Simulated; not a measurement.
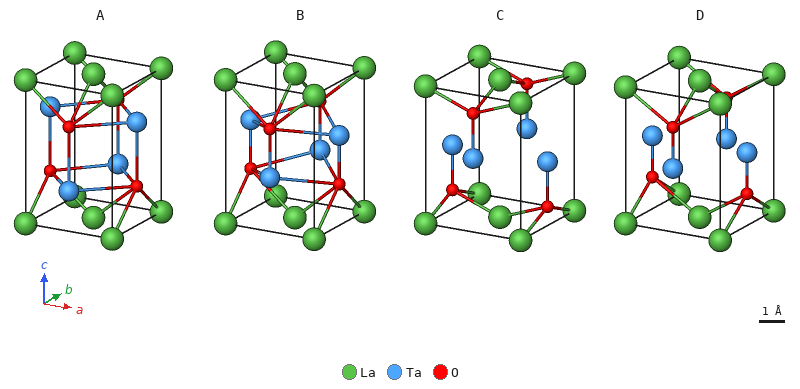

4 geometries from one relaxation of solid LaTaO (a generated structure, set up in P4/nmm) (coarse preliminary run), in shuffled order. Style: ball-and-stick. Shown: the cell of the calculation, from a free direction.

These are results of DFT PBE, scalar-relativistic, plane waves, PAW, not measurements. Set-up: plane-wave cutoff 420 eV; k-point mesh 4 × 4 × 4; occupations gaussian; smearing width 0.1 eV; no spin polarisation; cell and atoms relaxed; force threshold 0.04 eV/Å; at most 70 steps.

Order the frames from highest to lowest energy.

A, B, D, C. They are steps 0, 3, 6, 15, at +2249 meV per atom, +1243 meV per atom, +467 meV per atom relative to the last. The largest moves relative to the cell, 1.53 Å, are those of Ta atoms. By element the largest moves are Ta 1.53 Å, O 0.82 Å. La stays in place. Cell: a = b 4.145 → 4.543 Å (+9.6 %), c 6.283 → 6.015 Å (−4.3 %). Volume +15.0 %. Among the contacts that change: La–Ta 2.719 → 3.940 Å, O–Ta 2.931 → 4.006 Å, O–Ta 2.809 → 1.971 Å, Ta–Ta 4.029 → 3.240 Å. Bond angles that change, for instance: O–La–O 100.8° → 140.1°, La–O–La 100.8° → 140.1°, La–O–Ta 129.6° → 110.0°. The space group stays P4/nmm (No. 129). After 12 accepted moves (15 points after the start) the energy has fallen by 2249 meV per atom. Largest force component: 5.3 eV/Å at the start, 0.0051 eV/Å at the end. The pressure goes from 13.30 to 0.08 GPa. The line search rejected the trial step at point 10 of the run. The SCF was repeated twice at an unchanged geometry on a basis and grid sized afresh for the cell, which shifted the energy by 12.3 meV per atom at most.

Limits of the set-up: the k-point mesh is coarse for a cell with partly filled bands.

The PBE cell relaxation behind this (6 atoms in its input) took 95 s on one thread of Arm Neoverse V2, with a peak memory of 0.41 GiB. Command: `dft run input.yaml --threads 1 --pin off --max-ram 2560MiB --backend cpu --events-out ev --progress --plain --runs-dir out`. The host was shared with other jobs. The program was a development build.
